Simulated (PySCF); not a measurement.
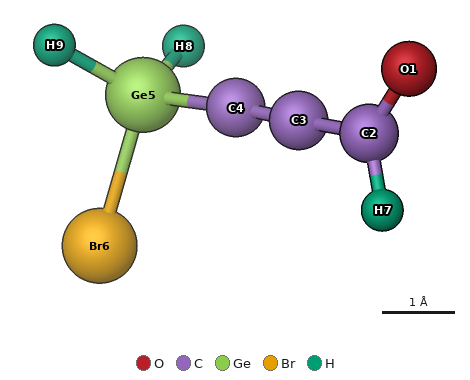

**Figure 1.** The starting structure (ball-and-stick view, seen at a tilt; atoms are numbered from 1 in the order of the input). Sticks mark near contacts.

## Geometry relaxation of C3H3BrGeO

- system: C3H3BrGeO, SMILES O=CC#[C][GeH2][Br]
- method: PBE0-D3(BJ)/def2-SVP geometry optimisation, gas phase (PySCF 2.14.0)

**The input**
```
{"job": {"xc": "PBE0", "basis": "def2-SVP", "d3": "d3bj", "grid": 1, "shake": 0.01, "kind": "geom"}, "charge": 0, "multiplicity": 1}
O     -3.272180    -0.883170     0.249620
C     -2.532990    -0.047750    -0.193740
C     -1.122660    -0.083030    -0.052590
C      0.132930    -0.129210     0.085980
Ge     1.996450    -0.128150     0.231260
Br     2.729910     1.738160    -0.838830
H     -2.854740     0.840030    -0.767300
H      2.590420    -1.319110    -0.454730
H      2.390670    -0.004930     1.706590
```

The first line tells a small driver script what to run in PySCF; the rest is the geometry in Å.

Launched with:
```bash
OMP_NUM_THREADS=1 python <driver script> task.json out
```

**Output**
```
step   0  E = -4840.96837188  max force = 0.099801
step   1  E = -4840.97333906  max force = 0.011032
step   2  E = -4840.97366641  max force = 0.004931
step   3  E = -4840.97389680  max force = 0.011456
step   4  E = -4840.97382120  max force = 0.005558
step   5  E = -4840.97413126  max force = 0.001677
step   6  E = -4840.97423829  max force = 0.001362
step   7  E = -4840.97425018  max force = 0.003549
step   8  E = -4840.97426336  max force = 0.003005
step   9  E = -4840.97428063  max force = 0.001102
step  10  E = -4840.97426766  max force = 0.000852
step  11  E = -4840.97428314  max force = 0.000583
step  12  E = -4840.97429364  max force = 0.000224
optimisation converged
```

**Trajectory as extended XYZ (Å, eV, eV/Å), 11 of the 13 frames kept, from step=0 to step=12**
```
9
Properties=species:S:1:pos:R:3:forces:R:3 step=0 energy=-131729.45908
O    -3.2722   -0.8832    0.2496   -0.4945  -0.2208   0.0973
C    -2.5330   -0.0478   -0.1937   -0.2557   0.1644  -0.1633
C    -1.1227   -0.0830   -0.0526    5.1320  -0.4342   0.7429
C     0.1329   -0.1292    0.0860   -4.5302   0.1416  -0.5497
Ge    1.9965   -0.1281    0.2313    0.2423   0.2039   0.6028
Br    2.7299    1.7382   -0.8388    0.2582   0.4663  -0.2621
H    -2.8547    0.8400   -0.7673   -0.5337   0.2541  -0.1857
H     2.5904   -1.3191   -0.4547    0.1962  -0.5307  -0.2733
H     2.3907   -0.0049    1.7066   -0.0146  -0.0446  -0.0089
9
Properties=species:S:1:pos:R:3:forces:R:3 step=1 energy=-131729.59424
O    -3.2982   -0.9821    0.3133   -0.0562  -0.0240   0.0134
C    -2.5501   -0.1509   -0.1271    0.0834   0.0167  -0.0271
C    -1.1052   -0.1729    0.0071    0.5673   0.3443  -0.1969
C     0.1120   -0.0153   -0.0036   -0.5281  -0.3083   0.1677
Ge    2.0046   -0.0348    0.1816   -0.0205   0.0161   0.0441
Br    2.8833    1.8162   -0.8656    0.0389   0.0084   0.0017
H    -2.9102    0.7387   -0.7027   -0.0516  -0.0483   0.0377
H     2.5731   -1.2771   -0.5089   -0.0252   0.0064   0.0076
H     2.3492    0.0615    1.6724   -0.0079  -0.0113  -0.0480
9
Properties=species:S:1:pos:R:3:forces:R:3 step=2 energy=-131729.60315
O    -3.2764   -0.9771    0.3041   -0.0662  -0.0135  -0.0089
C    -2.5480   -0.1325   -0.1456    0.0808  -0.0459   0.0597
C    -1.1022   -0.1407   -0.0142   -0.1521   0.2535  -0.2077
C     0.1101   -0.0053   -0.0059    0.1641  -0.1759   0.1489
Ge    1.9999   -0.0465    0.1946   -0.0130   0.0332  -0.0197
Br    2.9223    1.7912   -0.8425    0.0028  -0.0228   0.0147
H    -2.9342    0.7490   -0.7136   -0.0168  -0.0140   0.0023
H     2.5507   -1.2959   -0.4947   -0.0042  -0.0099  -0.0017
H     2.3361    0.0411    1.6842    0.0045  -0.0047   0.0124
9
Properties=species:S:1:pos:R:3:forces:R:3 step=4 energy=-131729.60736
O    -3.2033   -0.9070    0.2281   -0.1976   0.1043  -0.0766
C    -2.5446   -0.0131   -0.2397    0.1241  -0.2858   0.1796
C    -1.1002    0.0051   -0.1091   -0.2331   0.1786  -0.1337
C     0.1119    0.0108    0.0041    0.2742   0.0016   0.0631
Ge    1.9850   -0.1323    0.2685    0.0377  -0.0118  -0.0545
Br    3.0358    1.6534   -0.7330   -0.0451   0.0193  -0.0197
H    -2.9987    0.8412   -0.7931    0.0231   0.0307  -0.0162
H     2.4783   -1.4041   -0.4227    0.0206  -0.0239   0.0150
H     2.2942   -0.0707    1.7633   -0.0039  -0.0130   0.0431
9
Properties=species:S:1:pos:R:3:forces:R:3 step=5 energy=-131729.61580
O    -3.2416   -0.8900    0.2155   -0.0129   0.0466  -0.0337
C    -2.5432   -0.0185   -0.2359   -0.0282  -0.0735   0.0523
C    -1.0993   -0.0105   -0.0986   -0.0862   0.0156  -0.0263
C     0.1147   -0.0039    0.0139    0.0761  -0.0059   0.0376
Ge    1.9905   -0.1345    0.2686    0.0338   0.0027  -0.0413
Br    3.0068    1.6651   -0.7440   -0.0184   0.0010  -0.0029
H    -2.9691    0.8484   -0.7938    0.0280   0.0336  -0.0209
H     2.4941   -1.4031   -0.4222    0.0118  -0.0118   0.0135
H     2.3056   -0.0696    1.7632   -0.0040  -0.0082   0.0218
9
Properties=species:S:1:pos:R:3:forces:R:3 step=6 energy=-131729.61871
O    -3.2789   -0.8461    0.1813    0.0501   0.0112  -0.0042
C    -2.5413    0.0026   -0.2492   -0.0594   0.0548  -0.0438
C    -1.0993   -0.0198   -0.0926    0.0157  -0.0700   0.0456
C     0.1145   -0.0320    0.0333   -0.0281  -0.0096   0.0067
Ge    1.9930   -0.1556    0.2808    0.0022   0.0112  -0.0145
Br    2.9762    1.6569   -0.7415    0.0140  -0.0080   0.0074
H    -2.9274    0.8854   -0.8134    0.0122   0.0176  -0.0063
H     2.5085   -1.4211   -0.4078   -0.0015  -0.0028   0.0089
H     2.3129   -0.0871    1.7755   -0.0051  -0.0044   0.0002
9
Properties=species:S:1:pos:R:3:forces:R:3 step=7 energy=-131729.61904
O    -3.3284   -0.7518    0.1076    0.0927  -0.0400   0.0268
C    -2.5346    0.0605   -0.2898   -0.0521   0.1825  -0.1070
C    -1.0992   -0.0205   -0.0933    0.0872  -0.1564   0.1101
C     0.1105   -0.0786    0.0662   -0.1102   0.0161  -0.0498
Ge    1.9901   -0.2048    0.3126   -0.0285   0.0136   0.0219
Br    2.9524    1.6160   -0.7154    0.0344  -0.0181   0.0148
H    -2.8575    0.9666   -0.8586   -0.0031  -0.0021   0.0002
H     2.5147   -1.4693   -0.3710   -0.0154   0.0029  -0.0013
H     2.3103   -0.1348    1.8081   -0.0050   0.0015  -0.0157
9
Properties=species:S:1:pos:R:3:forces:R:3 step=8 energy=-131729.61939
O    -3.3500   -0.6833    0.0564    0.0521  -0.0437   0.0343
C    -2.5276    0.1093   -0.3214   -0.0038   0.1545  -0.1053
C    -1.0993   -0.0162   -0.0975    0.0755  -0.1299   0.1043
C     0.1051   -0.1063    0.0837   -0.0937   0.0368  -0.0710
Ge    1.9831   -0.2417    0.3366   -0.0292   0.0027   0.0385
Br    2.9540    1.5760   -0.6889    0.0282  -0.0203   0.0138
H    -2.8120    1.0271   -0.8923   -0.0101  -0.0069   0.0087
H     2.5067   -1.5086   -0.3433   -0.0163   0.0027  -0.0063
H     2.2984   -0.1729    1.8332   -0.0028   0.0041  -0.0170
9
Properties=species:S:1:pos:R:3:forces:R:3 step=10 energy=-131729.61951
O    -3.3695   -0.5579   -0.0282   -0.0253   0.0063  -0.0011
C    -2.5101    0.2068   -0.3817    0.0250  -0.0207   0.0002
C    -1.0978    0.0081   -0.1162   -0.0336  -0.0002   0.0142
C     0.0954   -0.1320    0.0948    0.0379   0.0438  -0.0375
Ge    1.9624   -0.3135    0.3830    0.0047  -0.0311   0.0238
Br    3.0011    1.4756   -0.6247   -0.0064   0.0049  -0.0068
H    -2.7423    1.1391   -0.9509    0.0005   0.0045   0.0019
H     2.4624   -1.5918   -0.2925   -0.0020  -0.0059   0.0022
H     2.2568   -0.2511    1.8829   -0.0007  -0.0015   0.0031
9
Properties=species:S:1:pos:R:3:forces:R:3 step=11 energy=-131729.61993
O    -3.3696   -0.5596   -0.0261   -0.0123   0.0087  -0.0040
C    -2.5102    0.2049   -0.3803    0.0102  -0.0186   0.0059
C    -1.0975    0.0077   -0.1161   -0.0208   0.0022   0.0077
C     0.0970   -0.1274    0.0905    0.0223   0.0300  -0.0243
Ge    1.9630   -0.3130    0.3824    0.0032  -0.0192   0.0121
Br    3.0025    1.4764   -0.6248   -0.0036  -0.0014  -0.0039
H    -2.7430    1.1373   -0.9492    0.0013   0.0038  -0.0002
H     2.4611   -1.5924   -0.2927    0.0000  -0.0032   0.0036
H     2.2551   -0.2505    1.8828   -0.0003  -0.0021   0.0031
9
Properties=species:S:1:pos:R:3:forces:R:3 step=12 energy=-131729.62022
O    -3.3696   -0.5613   -0.0243    0.0035   0.0061  -0.0013
C    -2.5103    0.2031   -0.3789   -0.0056  -0.0027  -0.0024
C    -1.0970    0.0089   -0.1168   -0.0054  -0.0041   0.0077
C     0.0991   -0.1211    0.0848    0.0055   0.0115  -0.0094
Ge    1.9637   -0.3133    0.3821   -0.0020  -0.0025   0.0027
Br    3.0042    1.4765   -0.6242    0.0029  -0.0065  -0.0017
H    -2.7442    1.1356   -0.9475    0.0010   0.0019   0.0003
H     2.4601   -1.5939   -0.2919    0.0007  -0.0014   0.0032
H     2.2523   -0.2511    1.8832   -0.0006  -0.0022   0.0009
```

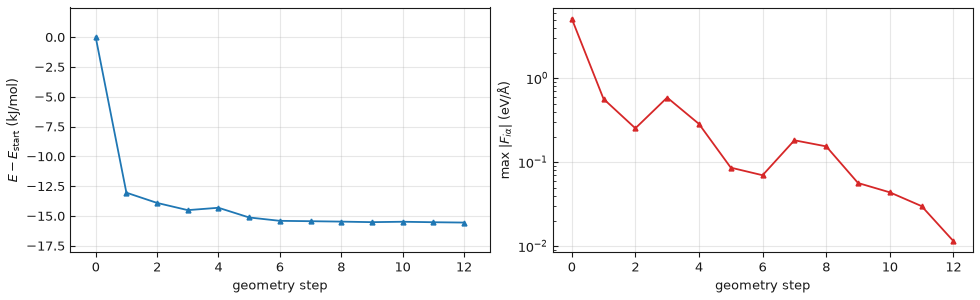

**Figure 2.** Progress of the relaxation, step by step (steps are counted from 0).

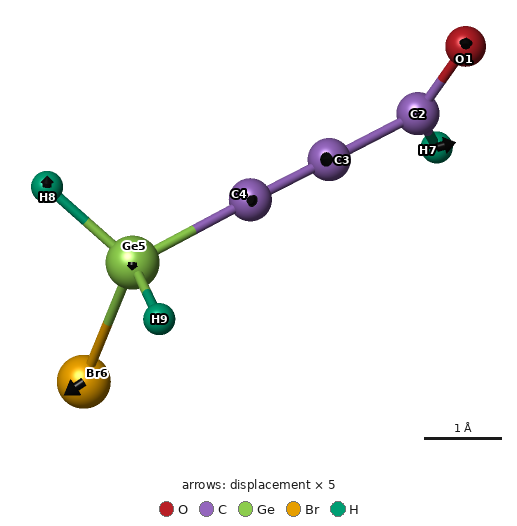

**Figure 3.** The starting structure with the displacements as black arrows, magnified 5 times (ball-and-stick view, seen at a tilt). The two geometries are laid on each other by the best rigid fit. After 12 geometry steps the energy has fallen by 15.5 kJ/mol. The largest force component goes from 5.1 to 0.011 eV/Å. The largest move after the best rigid fit is that of Br6, 0.063 Å. Largest moves by element: Br 0.063 Å, H 0.053 Å, C 0.036 Å, O 0.030 Å, Ge 0.022 Å. Among the contacts that change: C3–C4 1.264 → 1.220 Å, Ge5–H8 1.497 → 1.530 Å, C2–C3 1.418 → 1.450 Å, Ge5–Br6 2.273 → 2.302 Å. Among the angles that change: C3–C2–H7 111.2° → 114.1°, O1–C2–H7 124.9° → 122.1°, C3–C4–Ge5 177.2° → 179.4°. (Atoms are counted from 1 in the order of the input.)

**Summary**

```tsv
quantity	value
outcome	converged
total energy	−4840.974294 hartree
dipole moment	1.61 D
point group	Cs
hardware	1 CPU thread, shared host
wall time	2.2 min
peak memory	0.59 GiB
```

Hardware: one thread of Arm Neoverse V1. The machine was shared with other jobs.
